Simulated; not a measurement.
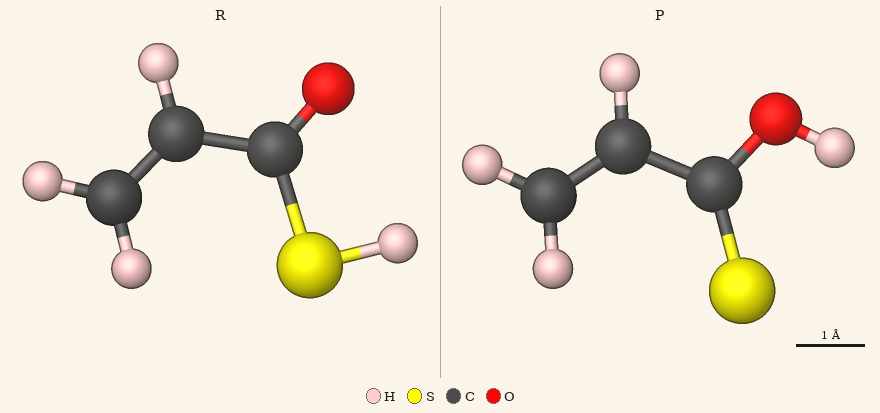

Reactant (R) and product (P) of one elementary step of C$_{3}$H$_{4}$OS. Style: ball-and-stick. Shown face on.

Stationary points at PBE0-D4/def2-TZVP, single-point energies with CCSD(T)/CBS, CCSD(T), wB97X-V (def2-TZVPP where no basis is named). The energies are electronic, without zero-point or thermal terms, and both ends are the minima reached downhill from the saddle, with any fragments still in contact. CCSD(T)/CBS stands for a frozen-core estimate: MP2 correlation extrapolated from def2-TZVPP and def2-QZVPP, CCSD(T) minus MP2 from the smaller set.

What is the transition state like, and how high is the barrier?

Answer. From R over the saddle to P, a bond forms: H–O (2.51 → 1.35 → 0.97 Å). A bond breaks: H–S (1.34 → 1.63 → 2.53 Å). The saddle has one imaginary mode, 1708i cm⁻¹. With CCSD(T)/CBS the barrier is 29.9 kcal/mol from R and 29.3 kcal/mol from P, and P lies 0.6 kcal/mol above R.

| level | barrier from R (kcal/mol) | barrier from P (kcal/mol) | P less R (kcal/mol) |
| --- | --- | --- | --- |
| CCSD(T)/CBS | 29.9 | 29.3 | 0.6 |
| CCSD(T) | 30.6 | 29.4 | 1.2 |
| wB97X-V | 31.5 | 29.4 | 2.1 |

Against CCSD(T)/CBS, CCSD(T) comes closest on the barrier from R (+0.7 kcal/mol) and wB97X-V misses most (+1.6 kcal/mol). At 3 of the 3 structures the mean-field solution behind CCSD(T) isn't stable (a lower one of broken symmetry exists), so those energies are less reliable.

The saddle point in the same view, with dashed sticks for the bonds that form or break:

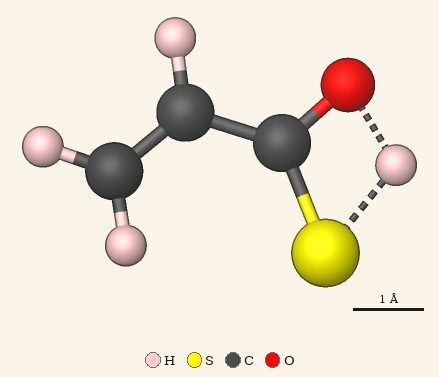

Wall time of the runs with 9 atoms in the input, where recorded: wB97X-V/def2-TZVPP (3 runs), 2.8 to 3.1 s each; CCSD(T)/def2-TZVPP (3 runs), 26 to 27 s each; PBE0-D4/def2-TZVP vibrational analysis (3 runs), 57 to 71 s each. They ran on 4 threads (processor not recorded). The times give a sense of scale, and aren't a controlled comparison. The program was a development build.
